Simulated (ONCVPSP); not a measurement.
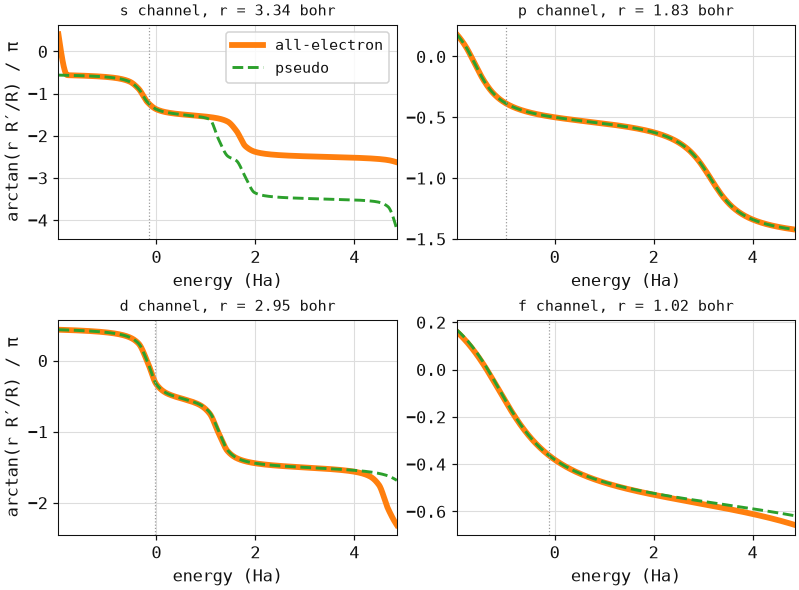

**Figure 1.** Unwrapped phase arctan(r R′/R) in units of π against energy, all-electron (solid) and pseudo (dashed); the pseudo phase is matched to the all-electron one at the reference energy. Here R(r) is the radial function. A near-vertical step is a level narrower than the spacing of the points behind the curves. The dotted line marks the reference energy of the channel.

- Ghost states: Going away from the reference energies, the phases part by more than π/2 (or by a further π) in: s at about 1.3 Ha (above its reference energy, pseudo phase lower, at the flagged ghost); s at about 4.8 Ha (above its reference energy, pseudo phase lower); s at about -1.9 Ha (below its reference energy, pseudo phase lower, at the 5s core level, which only the all-electron atom has); d at about 4.7 Ha (above its reference energy, pseudo phase higher). Such a step is either a state that only one of the two atoms has or an ordinary level shifted in energy. The separate test gives: GHOST(-) flagged for s at -228.4 eV; GHOST(+) flagged for s at 42.2 eV, d at 157.1 eV (flags above 300 eV left out). The bound ghosts lie below the range of the plot.
- Range over which the phases agree within 0.05 rad: s: between about -1.8 and 0.9 Ha; p: over the whole range drawn; d: up to about 1.1 Ha; f: up to about 3.5 Ha.

# Pseudopotential generation for Tm

System: thulium (Tm, Z = 69), core [Kr] 4d10 5s2, reference valence 4f13 5p6 6s2, valence charge 21.
Method: ONCV potential, PW91, scalar-relativistic, made with ONCVPSP 4.0.1.

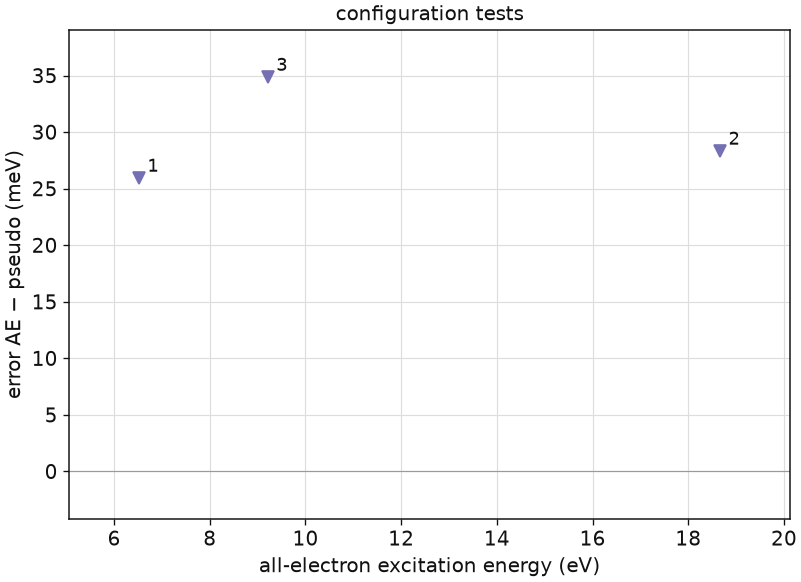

**Figure 2.** Errors, all-electron minus pseudo, of the energies of valence configurations relative to the unpolarised reference 4f13 5p6 6s2. Points: 1 = 4f13 5p6 6s1; 2 = 4f13 5p6 6s0; 3 = 4f13 5p6 5d1 6s0. Not all tests gave a result: 1 of 4 tests not solved.

- Worst configuration: 4f13 5p6 5d1 6s0 (charge +1): the error is +35 meV on an all-electron energy of +9.21 eV relative to the reference, or 0.38 %.
- Configurations within 10 meV and within 50 meV: 0 and 3 of 3.
- Errors in meV: 4f13 5p6 6s1: +26; 4f13 5p6 6s0: +28; 4f13 5p6 5d1 6s0: +35. The potential isn't sound: its ghost test gives GHOST(-) flagged for s at -228.4 eV; GHOST(+) flagged for s at 42.2 eV, d at 157.1 eV (flags above 300 eV left out).

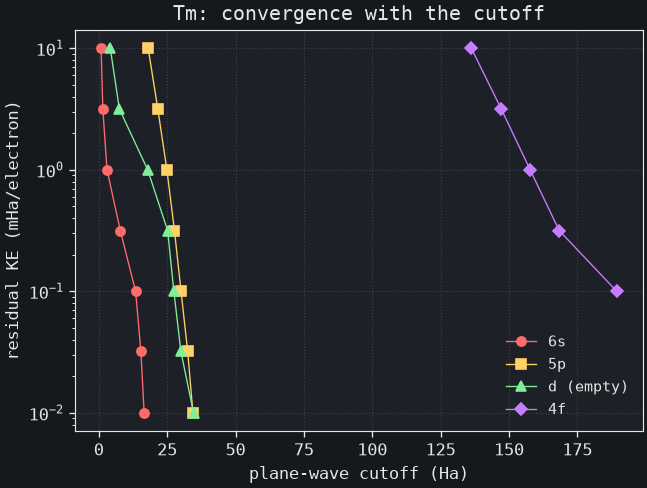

**Figure 3.** Residual kinetic energy of the pseudo-waves (the first of each channel, and further valence shells) beyond the plane-wave cutoff, as the generator prints it.

- Cutoffs for the occupied states: 158 Ha for 1 mHa and 189 Ha for 0.1 mHa per electron. The first is set by 4f.
- Hardest wave at 1 mHa per electron: 4f, with rc = 1.00 bohr and qcut = 20.1 1/bohr. The optimisation minimises, but can't always remove, the kinetic energy above qcut²/2 = 202.0 Ha, and a larger rc would as a rule soften the wave at some cost in transferability.
- Cutoffs for 1 mHa per electron: 4f: 158 Ha; 5p: 25 Ha; d (empty): 18 Ha; 6s: 3.0 Ha.

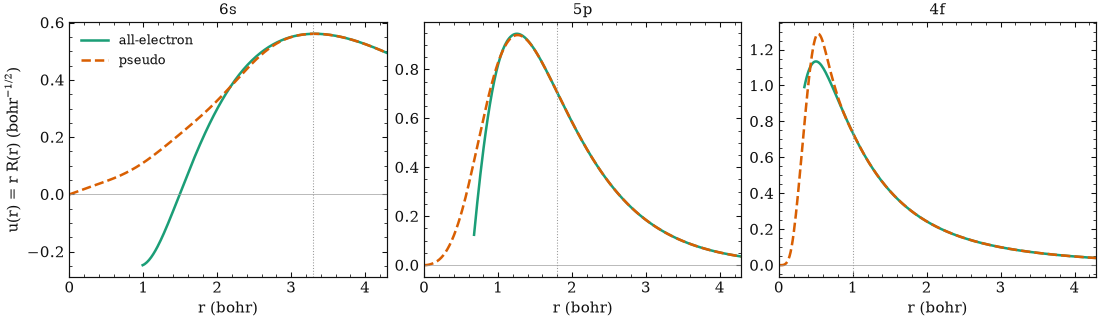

**Figure 4.** All-electron valence functions (solid) with their pseudo partners (dashed). Dotted lines mark the matching radii. The innermost oscillations of some all-electron curves aren't drawn. Pseudo-waves: 6s has no node; 5p has no node; 4f has no node.

Input and output of the run follow.

### The input
```
# ATOM AND REFERENCE CONFIGURATION
# atsym  z   nc   nv     iexc    psfile
  Tm 69.00   10    3  -109134      upf
#
#   n    l    f
    1    0    2.00
    2    0    2.00
    2    1    6.00
    3    0    2.00
    3    1    6.00
    3    2   10.00
    4    0    2.00
    4    1    6.00
    4    2   10.00
    5    0    2.00
    4    3   13.00
    5    1    6.00
    6    0    2.00
#
# PSEUDOPOTENTIAL AND OPTIMIZATION
# lmax
    3
#
#   l,   rc,      ep,       ncon, nbas, qcut
    0    3.30    0.00    4    8    1.70
    1    1.80    0.00    3    7    9.30
    2    2.90    0.13    4    8    2.90
    3    1.00    0.00    4    9   20.10
#
# LOCAL POTENTIAL
# lloc, lpopt,  rc(5),   dvloc0
    4    5    0.95    2.00
#
# VANDERBILT-KLEINMAN-BYLANDER PROJECTORs
# l, nproj, debl
    0    2    2.90
    1    3    3.00
    2    2    2.30
    3    1    2.20
#
# MODEL CORE CHARGE
# icmod, fcfact, rcfact
    3    5.75    1.00
#
# LOG DERIVATIVE ANALYSIS
# epsh1, epsh2, depsh
   -2.00    5.00    0.02
#
# OUTPUT GRID
# rlmax, drl
    6.00    0.01
#
# TEST CONFIGURATIONS
# ncnf
    4
# nvcnf
#   n    l    f
    3
    4    3   13.00
    5    1    6.00
    6    0    1.00
#
    3
    4    3   13.00
    5    1    6.00
    6    0    0.00
#
    3
    4    3   12.00
    5    1    6.00
    6    0    0.00
#
    4
    4    3   13.00
    5    1    6.00
    6    0    0.00
    5    2    1.00
#
```

Launched with:
```bash
oncvpsp.x < Tm.dat > Tm.out
```

### Log (extracts)
```
ONCVPSP  (Optimized Norm-Conservinng Vanderbilt PSeudopotential)
scalar-relativistic version 4.0.1

#   n    l    f        energy (Ha)
    1    0    2.00    -2.1791326E+03
    2    0    2.00    -3.6765375E+02
    2    1    6.00    -3.2460108E+02
    3    0    2.00    -8.2626616E+01
    3    1    6.00    -6.9592343E+01
    3    2   10.00    -5.3506386E+01
    4    0    2.00    -1.6274797E+01
    4    1    6.00    -1.1992434E+01
    4    2   10.00    -6.3080302E+00
    5    0    2.00    -1.9637561E+00
    4    3   13.00    -1.1580673E-01
    5    1    6.00    -9.9056820E-01
    6    0    2.00    -1.4383575E-01

Reference configufation results
  iterations    50
  all-electron total energy (Ha)   -1.35689375D+04

Begin loop to  construct optimized pseudo wave functions
and semi-local pseudopoentials for all angular momenta

   Wellstate for l =  0  n =  9
     eigenvalue =   2.7562
     asymptotic potential =   3.2562
     half-point radius =  5.2974

Calculating optimized projector #   1

 for l=   0

    Fraction of norm inside rc  0.358333
    Optimizing pswf for qcut=   1.70 a_B^-1,  ecut=   1.45 Ha
    Residual kinetic energy error=  2.74D-03 Ha

    Energy error per electron        Cutoff
         Ha          eV             Ha
         0.01000     0.27211        0.85
         0.00100     0.02721        3.01
         0.00010     0.00272       13.46
         0.00001     0.00027       16.58

Calculating optimized projector #   2

 for l=   0

    Fraction of norm inside rc  0.217796
    Optimizing pswf for qcut=   1.70 a_B^-1,  ecut=   1.45 Ha
    Residual kinetic energy error=  7.05D-01 Ha

    Energy error per electron        Cutoff
         Ha          eV             Ha
         0.01000     0.27211       11.69
         0.00100     0.02721       20.77
         0.00010     0.00272       23.65
         0.00001     0.00027       31.20

   Wellstate for l =  1  n =  7
     eigenvalue =   2.0094
     asymptotic potential =   2.5094
     half-point radius =  3.5300

   Wellstate for l =  1  n =  8
     eigenvalue =   5.0094
     asymptotic potential =   5.5094
     half-point radius =  3.2217

Calculating optimized projector #   1

 for l=   1

    Fraction of norm inside rc  0.766425
    Optimizing pswf for qcut=   9.29 a_B^-1,  ecut=  43.15 Ha
    Residual kinetic energy error=  1.55D-08 Ha

    Energy error per electron        Cutoff
         Ha          eV             Ha
         0.01000     0.27211       18.06
         0.00100     0.02721       24.91
         0.00010     0.00272       30.08
         0.00001     0.00027       34.42

Calculating optimized projector #   2

 for l=   1

    Fraction of norm inside rc  0.094773
    Optimizing pswf for qcut=   9.29 a_B^-1,  ecut=  43.15 Ha
    Residual kinetic energy error=  1.63D-08 Ha

    Energy error per electron        Cutoff
         Ha          eV             Ha
         0.01000     0.27211       16.97
         0.00100     0.02721       24.65
         0.00010     0.00272       30.00
         0.00001     0.00027       34.47

Calculating optimized projector #   3

 for l=   1

    Fraction of norm inside rc  0.111781
    Optimizing pswf for qcut=   9.29 a_B^-1,  ecut=  43.15 Ha
    Residual kinetic energy error=  3.26D-08 Ha

    Energy error per electron        Cutoff
         Ha          eV             Ha
         0.01000     0.27211       20.90
         0.00100     0.02721       28.09
         0.00010     0.00272       32.95
         0.00001     0.00027       36.67

WARNING wellstate: localized bound state found for n= 5 l= 2
WARNING this state with energy -0.03069396
WARNING will be used for the first projector

   Wellstate for l =  2  n =  8
     eigenvalue =   2.2693
     asymptotic potential =   2.7693
     half-point radius =  5.3692

Calculating optimized projector #   1

 for l=   2

    Fraction of norm inside rc  0.423472
    Optimizing pswf for qcut=   2.89 a_B^-1,  ecut=   4.18 Ha
    Residual kinetic energy error=  1.03D-02 Ha

    Energy error per electron        Cutoff
         Ha          eV             Ha
         0.01000     0.27211        4.20
         0.00100     0.02721       17.88
         0.00010     0.00272       27.44
         0.00001     0.00027       34.65

Calculating optimized projector #   2

 for l=   2

    Fraction of norm inside rc  0.210182
    Optimizing pswf for qcut=   2.89 a_B^-1,  ecut=   4.18 Ha
    Residual kinetic energy error=  2.90D-01 Ha

    Energy error per electron        Cutoff
         Ha          eV             Ha
         0.01000     0.27211        7.88
         0.00100     0.02721       29.81
         0.00010     0.00272       36.18
         0.00001     0.00027       42.22

Calculating optimized projector #   1

 for l=   3

    Fraction of norm inside rc  0.755938
    Optimizing pswf for qcut=  20.12 a_B^-1,  ecut= 202.39 Ha
    Residual kinetic energy error=  9.15D-05 Ha

    Energy error per electron        Cutoff
         Ha          eV             Ha
         0.01000     0.27211      136.23
         0.00100     0.02721      157.74
         0.00010     0.00272      189.40

Construct Vanderbilt / Kleinmman-Bylander projectors

B matrix Hermiticity error, ll=   0
   1   2    7.6281E-05

  Orthonormal projector coefficients  1.2619E+01  1.1094E+00

B matrix Hermiticity error, ll=   1
   1   2   -3.5895E-04
   1   3    6.1349E-04
   2   3    2.2867E-04

  Orthonormal projector coefficients  1.7854E+01  2.9803E+00  2.0242E-01

B matrix Hermiticity error, ll=   2
   1   2    6.7118E-05

  Orthonormal projector coefficients  7.1485E+00 -1.8782E+00

Model core correction analysis
  based on d2Exc/dn_idn_j

d2excae - all-electron derivatives

   -1.943260D-02   -8.862104D-03   -1.197274D-03
   -8.861946D-03   -2.285102D-02   -2.760211D-03
   -1.197033D-03   -2.759490D-03   -2.805393D-02

d2excps - pseudofunction derivatives with no core correction

   -3.975098D-02   -1.154381D-02   -9.680819D-04
   -1.154357D-02   -2.665557D-02   -3.333010D-03
   -9.678145D-04   -3.332274D-03   -2.806210D-02

rms 2nd derivative error    7.011540E-03

rmatch, rhocmatch    0.8043   20.9554

Teter function model core charge with specified parameters

d2excps - pseudofunction derivatives with core correction

   -3.285591D-02   -1.124471D-02   -9.547654D-04
   -1.124447D-02   -2.655129D-02   -3.331347D-03
   -9.544973D-04   -3.330610D-03   -2.806187D-02

rms 2nd derivative error    4.784240E-03

Pseudoatom total energy -178.363649

Diagnostic tests using Vanderbilt-Kleinman-Bylander pseudopotentials
  1 or more projectors used as specified by nproj input data

   l    rcore       rmatch      e in        delta e   norm test  slope test

   0   3.3000682   3.4002655  -0.1438357  -0.0000002   1.0000035   1.0000229
   0   3.3000682   3.4002655   2.7561643   0.0000132   1.0000885   1.0000885

   1   1.8035445   1.8583040  -0.9905682  -0.0000013   1.0001219   1.0001367
   1   1.8035445   1.8583040   2.0094318   0.0000584   1.0003293   1.0003293
   1   1.8035445   1.8583040   5.0094318   0.0001371   1.0004394   1.0004394

   2   2.9104847   2.9988534  -0.0306940   0.0000002   1.0000126   1.0000079
   2   2.9104847   2.9988534   2.2693060   0.0000098   1.0000816   1.0000816

   3   1.0035171   1.0339860  -0.1158067   0.0000309   1.0000326   0.9999923

 Testing for bound ghosts
   n   l    E NL Schr. Eq   E Basis Diag.   E Cutoff

       0                       -8.394613     23.93  WARNING - GHOST(-)
   1   0       -0.143836       -0.142586     23.93

   2   1       -0.990570       -0.990480     93.14

   3   2       -0.030694       -0.024835     40.57

   4   3       -0.115776       -0.106437    385.99

 Testing for highly-localized positive-energy ghosts
       l    <radius>/rc     E Basis Diag.   E Cutoff

       0        0.961710        1.550607     23.93  WARNING - GHOST(+)

       1        0.625799       12.783308     93.14  WARNING - GHOST(+)

       2        0.466882        5.772444     40.57  WARNING - GHOST(+)

Test configuration 0

   n   l     f        eae           eps        diff
   1   0  2.0000-2179.13262390
   2   0  2.0000 -367.65374690
   2   1  6.0000 -324.60108368
   3   0  2.0000  -82.62661617
   3   1  6.0000  -69.59234298
   3   2 10.0000  -53.50638649
   4   0  2.0000  -16.27479721
   4   1  6.0000  -11.99243376
   4   2 10.0000   -6.30803015
   5   0  2.0000   -1.96375609
   4   3 13.0000   -0.11580673   -0.11577588    3.09D-05
   5   1  6.0000   -0.99056820   -0.99056952   -1.32D-06
   6   0  2.0000   -0.14383575   -0.14383593   -1.80D-07

    Total energies and differences
      AE_ref= -1.35689375D+04  AE_tst= -1.35689375D+04  dif=  0.00D+00
      PS_ref= -1.78363649D+02  PS_tst= -1.78363649D+02  dif=  3.70D-11
      PSP excitation error= -3.70D-11

Test configuration 1

   n   l     f        eae           eps        diff
   1   0  2.0000-2179.37857533
   2   0  2.0000 -367.89868893
   2   1  6.0000 -324.84616581
   3   0  2.0000  -82.87019371
   3   1  6.0000  -69.83594696
   3   2 10.0000  -53.75011765
   4   0  2.0000  -16.51890866
   4   1  6.0000  -12.23676153
   4   2 10.0000   -6.55265266
   5   0  2.0000   -2.21179359
   4   3 13.0000   -0.36100229   -0.35848140    2.52D-03
   5   1  6.0000   -1.23809889   -1.23713869    9.60D-04
   6   0  1.0000   -0.33770215   -0.33766772    3.44D-05

    Total energies and differences
      AE_ref= -1.35689375D+04  AE_tst= -1.35686978D+04  dif=  2.40D-01
      PS_ref= -1.78363649D+02  PS_tst= -1.78124916D+02  dif=  2.39D-01
      PSP excitation error=  9.52D-04

Test configuration 2

   n   l     f        eae           eps        diff
   1   0  2.0000-2179.66839348
   2   0  2.0000 -368.18662836
   2   1  6.0000 -325.13430109
   3   0  2.0000  -83.15599759
   3   1  6.0000  -70.12178723
   3   2 10.0000  -54.03614967
   4   0  2.0000  -16.80551889
   4   1  6.0000  -12.52368271
   4   2 10.0000   -6.83998068
   5   0  2.0000   -2.50288420
   4   3 13.0000   -0.64872686   -0.64299507    5.73D-03
   5   1  6.0000   -1.52690816   -1.52549055    1.42D-03

    Total energies and differences
      AE_ref= -1.35689375D+04  AE_tst= -1.35682516D+04  dif=  6.86D-01
      PS_ref= -1.78363649D+02  PS_tst= -1.77678701D+02  dif=  6.85D-01
      PSP excitation error=  1.04D-03

Test configuration 3

psatom: WARNING lschvkbb convergence error n,l,iter=   4   3   3
ea(ii),et,emin,emax -1.157759E-01 -1.273535E-01 -1.273535E-01 -1.273535E-01
run_config: WARNING for fully non-local PS atom, stg. 1
 WARNING no output for configuration 4

Test configuration 4

   n   l     f        eae           eps        diff
   1   0  2.0000-2179.32798363
   2   0  2.0000 -367.84569863
   2   1  6.0000 -324.79320018
   3   0  2.0000  -82.81859224
   3   1  6.0000  -69.78432935
   3   2 10.0000  -53.69819007
   4   0  2.0000  -16.46649496
   4   1  6.0000  -12.18399981
   4   2 10.0000   -6.49922217
   5   0  2.0000   -2.15326180
   4   3 13.0000   -0.30658062   -0.30677714   -1.97D-04
   5   1  6.0000   -1.18309708   -1.18436315   -1.27D-03
   5   2  1.0000   -0.20875967   -0.21028834   -1.53D-03

    Total energies and differences
      AE_ref= -1.35689375D+04  AE_tst= -1.35685989D+04  dif=  3.39D-01
      PS_ref= -1.78363649D+02  PS_tst= -1.78026296D+02  dif=  3.37D-01
      PSP excitation error=  1.28D-03
```

### Results in brief

- outcome: generated, with a ghost state
- cutoffs needed: 158 Ha and 189 Ha (the cutoffs at which the residual kinetic energy of the hardest occupied pseudo-wave falls to 1 and 0.1 mHa per electron)
- ghost test: GHOST(-) flagged for s at -228.4 eV; GHOST(+) flagged for s at 42.2 eV, d at 157.1 eV (flags above 300 eV left out)
- configuration tests: 1 of 4 tests not solved
- rms error of d²Exc/dni dnj: 7.01 mHa without and 4.78 mHa with the model core
- largest excitation error among the tests solved: +35 meV (all-electron minus pseudo) for 4f13 5p6 5d1 6s0
- clearest signs, in the scattering phases, of states that the all-electron atom lacks: s near 1.6 Ha
- range over which the phases arctan(r R′/R) at the test radius agree within 0.05 rad (a looser test near the poles than one of phase shifts): s: between about -1.8 and 0.9 Ha; p: over the whole range computed; d: up to about 1.1 Ha; f: up to about 3.5 Ha
- hardware: 1 CPU thread, shared host
- wall time: 5.1 s

### Remarks

The potential has a bound ghost state, so it can't be used as it stands. Warnings of the program, in the generation or the tests: wellstate: localized bound state found for n= 5 l= 2; psatom: WARNING lschvkbb convergence error n,l,iter= 4 3 3.
